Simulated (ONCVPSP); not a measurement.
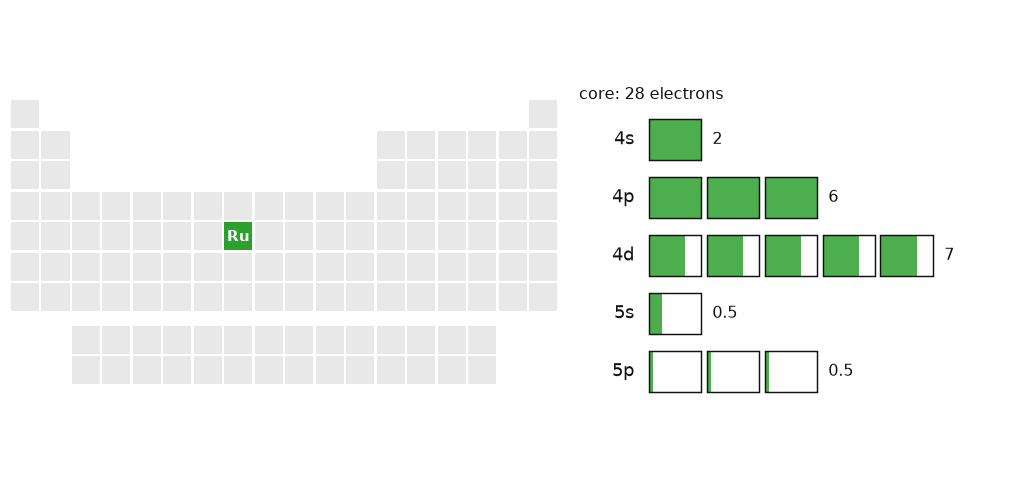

Left, the place of ruthenium in the periodic table; right, the valence shells of the reference configuration: a box for each of the 2l + 1 orbitals, shaded by the share of the shell that is filled, with the electron count at the right.

Pseudopotential generation, with input and output: Ru

- system: ruthenium (Ru, Z = 44), core [Ar] 3d10, reference valence 4s2 4p6 4d7 5s0.5 5p0.5, valence charge 16.
- method: ONCV potential, PBE, scalar-relativistic, made with ONCVPSP 4.0.1

**Input**
```
# ATOM AND REFERENCE CONFIGURATION
# atsym  z   nc   nv     iexc    psfile
  Ru 44.00    6    5        4      upf
#
#   n    l    f
    1    0    2.00
    2    0    2.00
    2    1    6.00
    3    0    2.00
    3    1    6.00
    3    2   10.00
    4    0    2.00
    4    1    6.00
    4    2    7.00
    5    0    0.50
    5    1    0.50
#
# PSEUDOPOTENTIAL AND OPTIMIZATION
# lmax
    2
#
#   l,   rc,      ep,       ncon, nbas, qcut
    0    1.85    0.00    4    7    7.40
    1    1.70    0.00    4    8    9.80
    2    2.05    0.00    3    8    6.40
#
# LOCAL POTENTIAL
# lloc, lpopt,  rc(5),   dvloc0
    4    4    1.30   -1.00
#
# VANDERBILT-KLEINMAN-BYLANDER PROJECTORs
# l, nproj, debl
    0    2    0.80
    1    3    3.50
    2    1    2.70
#
# MODEL CORE CHARGE
# icmod, fcfact, rcfact
    1    0.30    0.00
#
# LOG DERIVATIVE ANALYSIS
# epsh1, epsh2, depsh
   -4.00    5.00    0.02
#
# OUTPUT GRID
# rlmax, drl
    6.00    0.01
#
# TEST CONFIGURATIONS
# ncnf
    4
# nvcnf
#   n    l    f
    5
    4    0    2.00
    4    1    6.00
    4    2    7.00
    5    0    1.00
    5    1    0.00
#
    5
    4    0    2.00
    4    1    6.00
    4    2    7.00
    5    0    0.00
    5    1    0.00
#
    5
    4    0    2.00
    4    1    6.00
    4    2    6.00
    5    0    0.00
    5    1    0.00
#
    5
    4    0    2.00
    4    1    6.00
    4    2    6.00
    5    0    1.00
    5    1    0.00
#
```

Command:
```bash
oncvpsp.x < Ru.dat > Ru.out
```

**The program's output (extracts)**
```
ONCVPSP  (Optimized Norm-Conservinng Vanderbilt PSeudopotential)
scalar-relativistic version 4.0.1

#   n    l    f        energy (Ha)
    1    0    2.00    -8.0622318E+02
    2    0    2.00    -1.1594324E+02
    2    1    6.00    -1.0384133E+02
    3    0    2.00    -2.0442547E+01
    3    1    6.00    -1.6465469E+01
    3    2   10.00    -1.0067045E+01
    4    0    2.00    -2.8379037E+00
    4    1    6.00    -1.7373912E+00
    4    2    7.00    -2.2159593E-01
    5    0    0.50    -1.7720222E-01
    5    1    0.50    -4.9845242E-02

Reference configufation results
  iterations    33
  all-electron total energy (Ha)   -4.53069033D+03

Begin loop to  construct optimized pseudo wave functions
and semi-local pseudopoentials for all angular momenta

Calculating optimized projector #   1

 for l=   0

    Fraction of norm inside rc  0.977966
    Optimizing pswf for qcut=   7.41 a_B^-1,  ecut=  27.43 Ha
    Residual kinetic energy error=  2.29D-07 Ha

    Energy error per electron        Cutoff
         Ha          eV             Ha
         0.01000     0.27211       10.66
         0.00100     0.02721       16.43
         0.00010     0.00272       20.17
         0.00001     0.00027       23.00

Calculating optimized projector #   2

 for l=   0

    Fraction of norm inside rc  0.082069
    Optimizing pswf for qcut=   7.41 a_B^-1,  ecut=  27.43 Ha
    Residual kinetic energy error=  6.34D-07 Ha

    Energy error per electron        Cutoff
         Ha          eV             Ha
         0.01000     0.27211        4.92
         0.00100     0.02721       15.52
         0.00010     0.00272       20.25
         0.00001     0.00027       23.78

   Wellstate for l =  1  n =  7
     eigenvalue =   3.4502
     asymptotic potential =   3.9502
     half-point radius =  3.5899

Calculating optimized projector #   1

 for l=   1

    Fraction of norm inside rc  0.908040
    Optimizing pswf for qcut=   9.80 a_B^-1,  ecut=  48.03 Ha
    Residual kinetic energy error=  1.51D-08 Ha

    Energy error per electron        Cutoff
         Ha          eV             Ha
         0.01000     0.27211       11.04
         0.00100     0.02721       20.78
         0.00010     0.00272       29.49
         0.00001     0.00027       35.17

Calculating optimized projector #   2

 for l=   1

    Fraction of norm inside rc  0.016916
    Optimizing pswf for qcut=   9.80 a_B^-1,  ecut=  48.03 Ha
    Residual kinetic energy error=  1.34D-09 Ha

    Energy error per electron        Cutoff
         Ha          eV             Ha
         0.01000     0.27211        6.78
         0.00100     0.02721       10.48
         0.00010     0.00272       21.22
         0.00001     0.00027       30.62

Calculating optimized projector #   3

 for l=   1

    Fraction of norm inside rc  0.099021
    Optimizing pswf for qcut=   9.80 a_B^-1,  ecut=  48.03 Ha
    Residual kinetic energy error=  1.87D-07 Ha

    Energy error per electron        Cutoff
         Ha          eV             Ha
         0.01000     0.27211       11.48
         0.00100     0.02721       26.39
         0.00010     0.00272       34.76
         0.00001     0.00027       40.87

Calculating optimized projector #   1

 for l=   2

    Fraction of norm inside rc  0.745734
    Optimizing pswf for qcut=   6.41 a_B^-1,  ecut=  20.52 Ha
    Residual kinetic energy error=  1.73D-05 Ha

    Energy error per electron        Cutoff
         Ha          eV             Ha
         0.01000     0.27211       13.23
         0.00100     0.02721       16.29
         0.00010     0.00272       18.89
         0.00001     0.00027       26.19

Construct Vanderbilt / Kleinmman-Bylander projectors

B matrix Hermiticity error, ll=   0
   1   2    2.6178E-04

  Orthonormal projector coefficients  6.8578E+00  1.6601E+00

B matrix Hermiticity error, ll=   1
   1   2    9.0478E-05
   1   3    5.3626E-04
   2   3   -7.9861E-05

  Orthonormal projector coefficients  6.7627E+00  1.7479E+00  2.5698E-01

Model core correction analysis
  based on d2Exc/dn_idn_j

d2excae - all-electron derivatives

   -3.427202D-02   -3.036554D-02   -1.678122D-02   -1.570925D-03
   -6.113702D-04
   -3.037826D-02   -2.833887D-02   -1.760107D-02   -1.532465D-03
   -5.044029D-04
   -1.691530D-02   -1.781507D-02   -1.502831D-02   -1.816033D-03
   -2.980417D-04
   -1.769479D-03   -1.916982D-03   -2.535360D-03   -8.930767D-04
   -1.168560D-04
   -6.668145D-04   -6.159681D-04   -5.438574D-04   -1.836344D-04
   -3.181666D-05

d2excps - pseudofunction derivatives with no core correction

   -4.681983D-02   -3.387863D-02   -1.588334D-02   -2.666702D-03
   -7.888101D-04
   -3.389239D-02   -3.137396D-02   -1.801230D-02   -1.848068D-03
   -6.314950D-04
   -1.601730D-02   -1.822634D-02   -1.601472D-02   -1.756539D-03
   -2.950869D-04
   -2.866277D-03   -2.232630D-03   -2.476092D-03   -9.438426D-04
   -1.219741D-04
   -8.443084D-04   -7.430693D-04   -5.409737D-04   -1.887679D-04
   -3.450889D-05

rms 2nd derivative error    2.807007E-03

Polynomial model core charge

d2excps - pseudofunction derivatives with core correction

   -2.961694D-02   -2.768115D-02   -1.500705D-02   -1.371625D-03
   -5.652515D-04
   -2.769366D-02   -2.815047D-02   -1.761609D-02   -1.375253D-03
   -5.105701D-04
   -1.514096D-02   -1.783005D-02   -1.611844D-02   -1.672227D-03
   -2.731653D-04
   -1.570135D-03   -1.759743D-03   -2.391706D-03   -8.481061D-04
   -1.056827D-04
   -6.206780D-04   -6.221228D-04   -5.190271D-04   -1.724695D-04
   -3.028540D-05

rms 2nd derivative error    1.323346E-03

Pseudoatom total energy  -94.752048

Diagnostic tests using Vanderbilt-Kleinman-Bylander pseudopotentials
  1 or more projectors used as specified by nproj input data

   l    rcore       rmatch      e in        delta e   norm test  slope test

   0   1.8606498   1.9171431  -2.8379037   0.0000026   1.0001830   1.0001646
   0   1.8606498   1.9171431  -0.1772022   0.0000018   1.0000248   1.0000189

   1   1.7009632   1.7526081  -1.7373912   0.0000012   1.0001483   1.0001540
   1   1.7009632   1.7526081  -0.0498452   0.0000017   1.0000522   1.0000438
   1   1.7009632   1.7526081   3.4501548   0.0000997   1.0003169   1.0003169

   2   2.0598249   2.1223657  -0.2215959  -0.0000378   0.9999754   0.9998893

 Testing for bound ghosts
   n   l    E NL Schr. Eq   E Basis Diag.   E Cutoff

   1   0       -2.837901       -2.837900     55.22
   2   0       -0.177200       -0.141807     55.22

   2   1       -1.737390       -1.737386    137.08
   3   1       -0.049844        0.098870    137.08

       2                      -10.768580     60.90  WARNING - GHOST(-)
   3   2       -0.221634       -0.220616     60.90

 Testing for highly-localized positive-energy ghosts
       l    <radius>/rc     E Basis Diag.   E Cutoff

Test configuration 0

   n   l     f        eae           eps        diff
   1   0  2.0000 -806.22317720
   2   0  2.0000 -115.94324323
   2   1  6.0000 -103.84132985
   3   0  2.0000  -20.44254710
   3   1  6.0000  -16.46546885
   3   2 10.0000  -10.06704518
   4   0  2.0000   -2.83790368   -2.83790110    2.58D-06
   4   1  6.0000   -1.73739117   -1.73739000    1.17D-06
   4   2  7.0000   -0.22159593   -0.22163369   -3.78D-05
   5   0  0.5000   -0.17720222   -0.17720046    1.77D-06
   5   1  0.5000   -0.04984524   -0.04984350    1.74D-06

    Total energies and differences
      AE_ref= -4.53069033D+03  AE_tst= -4.53069033D+03  dif=  0.00D+00
      PS_ref= -9.47520477D+01  PS_tst= -9.47520477D+01  dif=  1.42D-13
      PSP excitation error= -1.42D-13

Test configuration 1

   n   l     f        eae           eps        diff
   1   0  2.0000 -806.19226258
   2   0  2.0000 -115.91337527
   2   1  6.0000 -103.81142209
   3   0  2.0000  -20.41224764
   3   1  6.0000  -16.43517702
   3   2 10.0000  -10.03684495
   4   0  2.0000   -2.80659264   -2.80606559    5.27D-04
   4   1  6.0000   -1.70576332   -1.70558356    1.80D-04
   4   2  7.0000   -0.19118430   -0.19119134   -7.03D-06
   5   0  1.0000   -0.15580714   -0.15579894    8.20D-06

    Total energies and differences
      AE_ref= -4.53069033D+03  AE_tst= -4.53075259D+03  dif= -6.23D-02
      PS_ref= -9.47520477D+01  PS_tst= -9.48143191D+01  dif= -6.23D-02
      PSP excitation error=  8.02D-06

Test configuration 2

   n   l     f        eae           eps        diff
   1   0  2.0000 -806.46376883
   2   0  2.0000 -116.18083304
   2   1  6.0000 -104.07911963
   3   0  2.0000  -20.68091432
   3   1  6.0000  -16.70382927
   3   2 10.0000  -10.30517050
   4   0  2.0000   -3.07860716   -3.07960435   -9.97D-04
   4   1  6.0000   -1.97905601   -1.97943487   -3.79D-04
   4   2  7.0000   -0.46095259   -0.46112846   -1.76D-04

    Total energies and differences
      AE_ref= -4.53069033D+03  AE_tst= -4.53048460D+03  dif=  2.06D-01
      PS_ref= -9.47520477D+01  PS_tst= -9.45462802D+01  dif=  2.06D-01
      PSP excitation error= -3.76D-05

Test configuration 3

psatom: WARNING lschvkbb convergence error n,l,iter=   3   1   4
ea(ii),et,emin,emax -5.388079E-02 -5.926886E-02 -5.926886E-02 -5.926886E-02
run_config: WARNING for fully non-local PS atom, stg. 1
 WARNING no output for configuration 4

Test configuration 4

   n   l     f        eae           eps        diff
   1   0  2.0000 -806.60776839
   2   0  2.0000 -116.33371297
   2   1  6.0000 -104.23141546
   3   0  2.0000  -20.83098165
   3   1  6.0000  -16.85391937
   3   2 10.0000  -10.45601458
   4   0  2.0000   -3.21726835   -3.21574967    1.52D-03
   4   1  6.0000   -2.11136842   -2.11102259    3.46D-04
   4   2  6.0000   -0.56602043   -0.56576324    2.57D-04
   5   0  1.0000   -0.43270096   -0.43282920   -1.28D-04

    Total energies and differences
      AE_ref= -4.53069033D+03  AE_tst= -4.53038097D+03  dif=  3.09D-01
      PS_ref= -9.47520477D+01  PS_tst= -9.44427696D+01  dif=  3.09D-01
      PSP excitation error=  7.74D-05
```

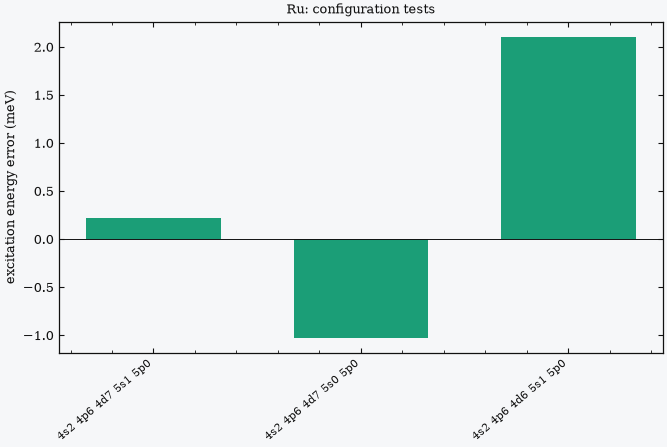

Errors, all-electron minus pseudo, of the energies of valence configurations relative to the unpolarised reference 4s2 4p6 4d7 5s0.5 5p0.5. Not all tests gave a result: 1 of 4 tests not solved.

- Worst configuration: 4s2 4p6 4d6 5s1 5p0 (charge +1): the error is +2.1 meV on an all-electron energy of +8.42 eV relative to the reference, or 0.025 %.
- Errors in meV: 4s2 4p6 4d7 5s1 5p0: +0.2; 4s2 4p6 4d7 5s0 5p0: -1.0; 4s2 4p6 4d6 5s1 5p0: +2.1. The potential isn't sound: its ghost test gives GHOST(-) flagged for d at -293.0 eV; no localised positive-energy state flagged.

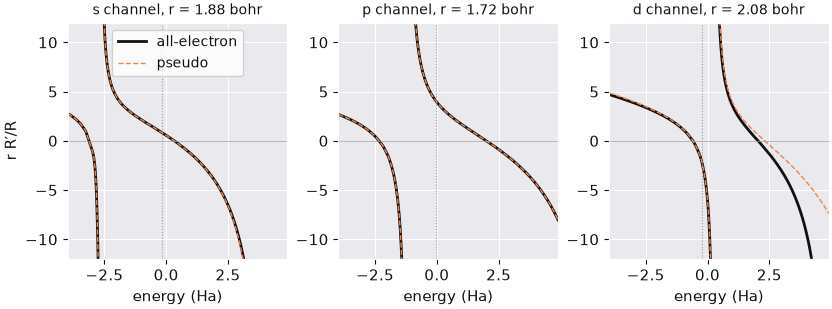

Logarithmic derivatives r R′/R at the test radius against energy, all-electron atom (solid) and pseudo-atom (dashed). Here R(r) is the radial function. The dotted line marks the reference energy of the channel. Not drawn: f: not judged.

- Ghost states: the plot shows none: pseudo and all-electron curves have the same branches in all channels drawn. The separate test gives: GHOST(-) flagged for d at -293.0 eV; no localised positive-energy state flagged. The bound ghosts lie below the range of the plot.
- Zeros of the logarithmic derivative: s: all-electron -3.1 and 0.3 Ha, pseudo -3.1 and 0.3 Ha; p: all-electron -2.3 and 2.0 Ha, pseudo -2.3 and 2.0 Ha; d: all-electron -0.6 and 2.1 Ha, pseudo -0.6 and 2.3 Ha.

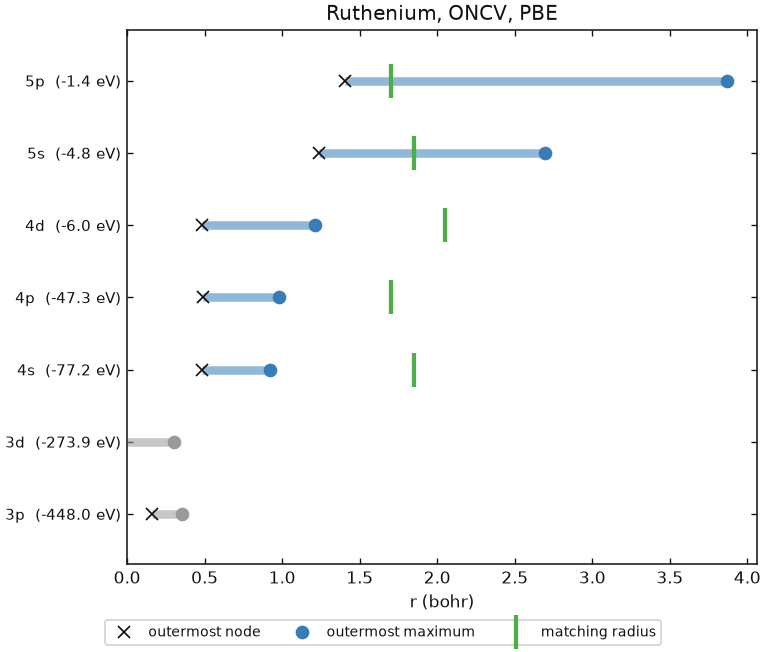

Outer shells of the all-electron reference atom: each bar runs from the outermost node (or the nucleus) to the outermost maximum of u(r); the tick is the radius chosen for the pseudo-wave. Shells without a tick have no pseudo-wave of their own. Levels, nodes and maxima are from ld1.x, scalar-relativistic.

- Radii against the shells: 4s: 1.85 bohr, outside the maximum; 4p: 1.70 bohr, outside the maximum; 4d: 2.05 bohr, outside the maximum; 5s: 1.85 bohr, between node and maximum; 5p: 1.70 bohr, between node and maximum.

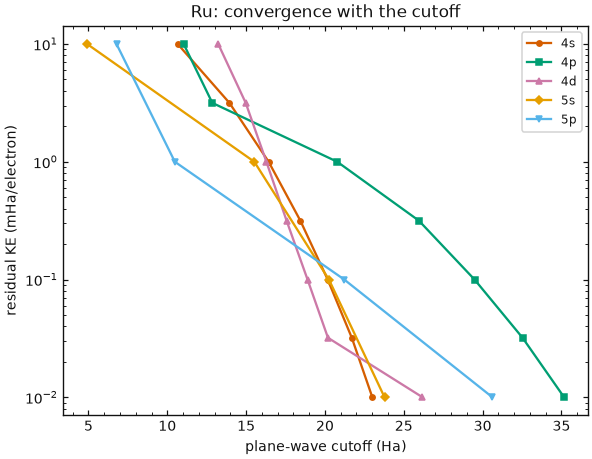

Residual kinetic energy of the pseudo-waves (the first of each channel, and further valence shells) beyond the plane-wave cutoff, as the generator prints it.

- Hardest wave at 1 mHa per electron: 4p, with rc = 1.70 bohr and qcut = 9.8 1/bohr. The optimisation minimises, but can't always remove, the kinetic energy above qcut²/2 = 48.0 Ha, and a larger rc would as a rule soften the wave at some cost in transferability.
- Cutoffs for the occupied states: 21 Ha for 1 mHa and 29 Ha for 0.1 mHa per electron. The first is set by 4p.
- Cutoffs for 1 mHa per electron: 4p: 21 Ha; 4s: 16 Ha; 4d: 16 Ha; 5s: 16 Ha; 5p: 10 Ha.

**Key numbers**

- outcome: generated, with a ghost state
- cutoffs needed: 21 Ha and 29 Ha (the cutoffs at which the residual kinetic energy of the hardest occupied pseudo-wave falls to 1 and 0.1 mHa per electron)
- ghost test: GHOST(-) flagged for d at -293.0 eV; no localised positive-energy state flagged
- configuration tests: 1 of 4 tests not solved
- rms error of d²Exc/dni dnj: 2.81 mHa without and 1.32 mHa with the model core
- largest excitation error among the tests solved: +2.1 meV (all-electron minus pseudo) for 4s2 4p6 4d6 5s1 5p0
- range over which the phases arctan(r R′/R) at the test radius agree within 0.05 rad (a looser test near the poles than one of phase shifts): s: over the whole range computed; p: over the whole range computed; d: up to about 1.3 Ha; f: not judged, local potential alone
- hardware: 1 CPU thread, shared host
- wall time: 3.4 s

**Notes**

The potential has a bound ghost state, so it can't be used as it stands. Warnings of the program, in the generation or the tests: psatom: WARNING lschvkbb convergence error n,l,iter= 3 1 4.
